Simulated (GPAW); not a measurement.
# Eigenchannels: Mo chain with two C atoms in line

The transmission of a Mo chain with two C atoms in line is taken apart here into eigenchannels, independent ways through the junction (PBE in GPAW, DZP basis). They are numbered by size at each energy, so that one number can stand for different waves at different energies. The atoms stand where they were built, without relaxation. Both spins are treated alike.

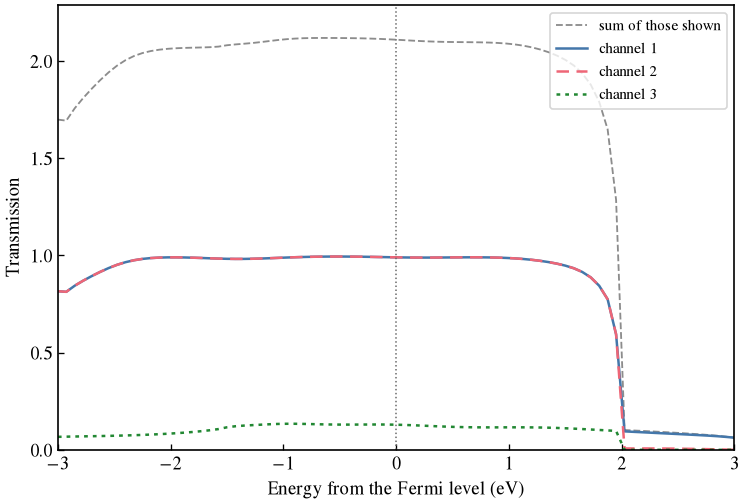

At the Fermi level channel 1, channel 2 and channel 3 pass 0.99, 0.99 and 0.13 of an electron wave for each spin. In this window channel 2 passes more than a tenth only up to 1.95 eV. The leads are straight, evenly spaced chains, which a free chain of such atoms needn't be.

Unless a measurement is named, the values are calculated.

Run time: 3.6 min on 1 thread of Arm Neoverse V1, shared host (GPAW, transmission, PBE, LCAO, Mo7C, 16 atoms, k-mesh 1×1×3, basis dzp, transverse mesh 1×1).
